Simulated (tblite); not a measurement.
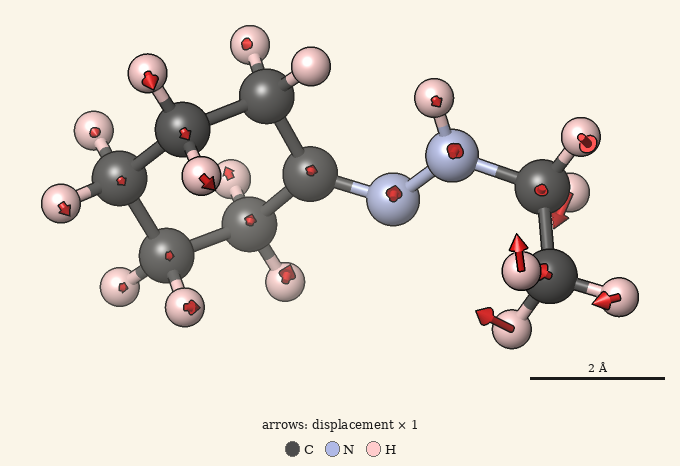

This is a relaxation of C₈H₁₆N₂. The starting structure is drawn; red arrows show the displacements, at their true length. The two geometries are superimposed by the best rigid fit.

Style: ball-and-stick. Shown at a tilt.

The calculation used GFN2-xTB geometry optimisation, gas phase in tblite. 

Q: Atoms of which element are displaced furthest, and by how much?

A: Hydrogen: up to 0.81 Å, against 0.41 Å for carbon.

Q: What did the optimiser do to the structure, and how much energy did it gain?

A: After 122 geometry steps the energy has fallen by 0.212 eV. An H atom moves most after the best rigid fit: 0.81 Å. By element the largest moves are H 0.81 Å, C 0.41 Å, N 0.36 Å. Among the contacts that change: C–N 1.298 → 1.267 Å, C–C 1.527 → 1.509 Å, C–H 1.110 → 1.092 Å, C–C 1.515 → 1.530 Å. Among the angles between lasting bonds that change: C–N–H 120.0° → 113.7°, C–N–N 119.9° → 114.3°, N–N–C 121.6° → 124.6°.
